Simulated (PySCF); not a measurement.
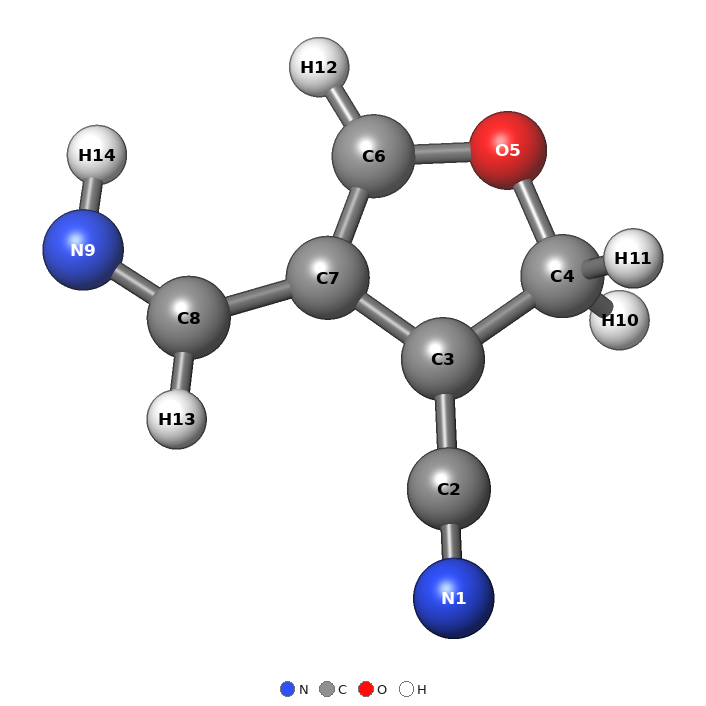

State: neutral, doublet. The computed structure is the end point of a GFN2-xTB optimisation. No frequency run is at hand to confirm it as a minimum. Level of theory: UKS B3LYP, pcH-1 on C H N O, non-relativistic (PySCF 2.14.0).

Give the isotropic hyperfine couplings (Fermi-contact term alone) of N1, C2, C3, C4, O5, C6, C7, C8, N9, H10, H11, H12, H13, H14.

| atom | isotope | a_iso (MHz) |
| --- | --- | --- |
| N1 | 14N | 6.1 |
| C2 | 13C | −41.0 |
| C3 | 13C | 48.1 |
| C4 | 13C | −29.5 |
| O5 | 17O | −15.4 |
| C6 | 13C | 31.8 |
| C7 | 13C | −32.7 |
| C8 | 13C | 3.9 |
| N9 | 14N | −1.0 |
| H10 | 1H | 107.8 |
| H11 | 1H | 107.6 |
| H12 | 1H | −29.5 |
| H13 | 1H | −1.8 |
| H14 | 1H | 2.1 |

Time and hardware: the PySCF run behind this (14 atoms in its input) took 2.7 min on one thread of AMD EPYC, with a peak memory of 1.1 GiB. The host was shared with other jobs.
